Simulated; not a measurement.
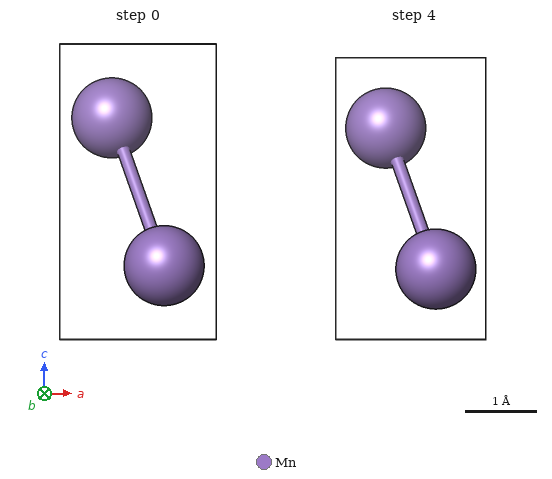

The structure of solid Mn (built on the hcp type) (coarse preliminary run) before (left) and after (right) a relaxation, at one scale.

The picture is a ball-and-stick view of the cell of the calculation, seen along the b axis.

Theory: DFT PBE, scalar-relativistic, plane waves, PAW. (plane-wave cutoff 600 eV; k-point mesh 8 × 8 × 6; occupations gaussian; smearing width 0.05 eV; collinear spin; cell and atoms relaxed; force threshold 0.03 eV/Å; at most 60 steps)

What changed between the two?

The energy falls by 145 meV per atom in 3 accepted moves (4 points after the start). All forces vanish by symmetry, so only the cell relaxes. Pressure: −27.56 GPa at the start and −0.03 GPa at the end. The SCF was repeated once at an unchanged geometry on a basis and grid sized afresh for the cell, which shifted the energy by 0.1 meV per atom at most. No atom moves by more than 0.005 Å relative to the cell. The volume changes by −12.3 %, with a = b 2.584 → 2.478 Å (−4.1 %), c 4.220 → 4.025 Å (−4.6 %). Some distances before and after: Mn–Mn 2.584 → 2.469 Å. The space group stays P6_3/mmc (No. 194). The program noted that the starting moments weren't kept.

Time and hardware: the PBE cell relaxation behind this (2 atoms in its input) took 8.9 s of wall time on 4 threads (processor not recorded). The program was a development build.
